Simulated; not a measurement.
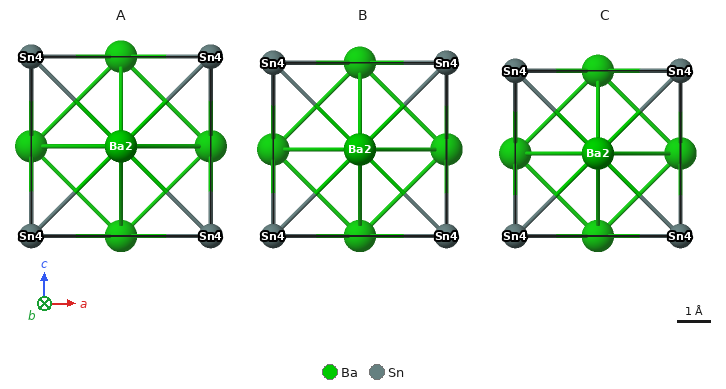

3 geometries from one relaxation of crystalline Ba$_{3}$Sn (built on the Cu3Au (L1_2)_221 type) (coarse preliminary run), in shuffled order. The picture is a ball-and-stick view of the cell of the calculation, seen along the b axis.

Case: Cu3Au (L1_2) type (Pm-3m, No. 221).

Computed with an electronic-structure code, DFT PBE, scalar-relativistic, plane waves, PAW. Set-up: plane-wave cutoff 420 eV; k-point mesh 4 × 4 × 4; occupations gaussian; smearing width 0.1 eV; no spin polarisation; cell and atoms relaxed; force threshold 0.04 eV/Å; at most 70 steps.

### Put them in the order of the run, from the start to the converged end.

C, B, A. They are steps 0, 1, 4, at +182 meV per atom, +32.3 meV per atom relative to the last. After 3 accepted moves (4 points after the start) the energy has fallen by 182 meV per atom. All forces vanish by symmetry, so only the cell relaxes. Pressure: 7.31 GPa at the start and 0.09 GPa at the end. The SCF was repeated once at an unchanged geometry on a basis and grid sized afresh for the cell, which shifted the energy by 0.7 meV per atom at most. The atoms keep their places relative to the cell (all moves are under 0.005 Å). Cell: a = b = c 5.137 → 5.580 Å (+8.6 %). Volume +28.2 %. Some distances before and after: Ba–Sn 3.632 → 3.946 Å, Ba–Ba 3.632 → 3.946 Å. The space group stays Pm-3m (No. 221).

Cost: the PBE cell relaxation behind this (4 atoms in its input) needed 16 s of wall time on one thread of Arm Neoverse V2, with a peak memory of 0.4 GiB. Command: `dft run input.yaml --threads 1 --pin off --max-ram 2560MiB --backend cpu --events-out ev --progress --plain --runs-dir out`. The host was shared, so the time is rough. The program was a development build.
